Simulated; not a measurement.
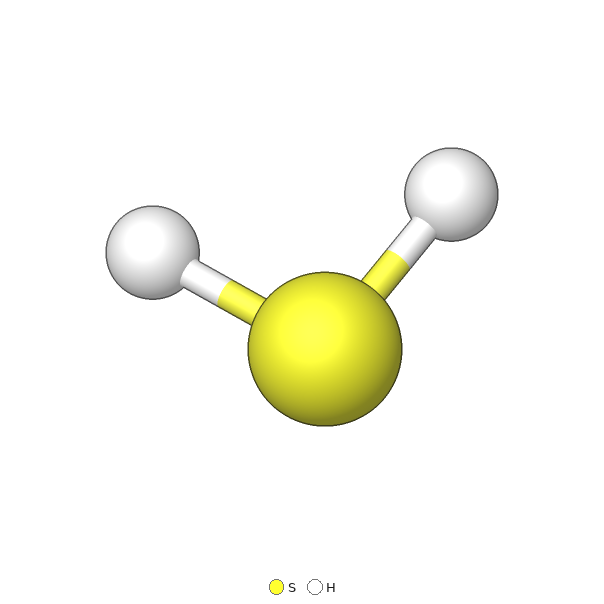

Computed geometry: PBE0-D4/def2-TZVP optimisation. Properties computed with RKS PBE0-D4/def2-TZVP.

Computed properties:

The species is H2S.
- dipole moment: 1.16 D
- harmonic zero-point energy: 39.9 kJ/mol

Run time: the PBE0-D4/def2-TZVP vibrational analysis behind this (3 atoms in its input) took 1.2 s of wall time on 4 threads of Arm Neoverse V2. The host was shared, so the time is rough. The program was a development build.
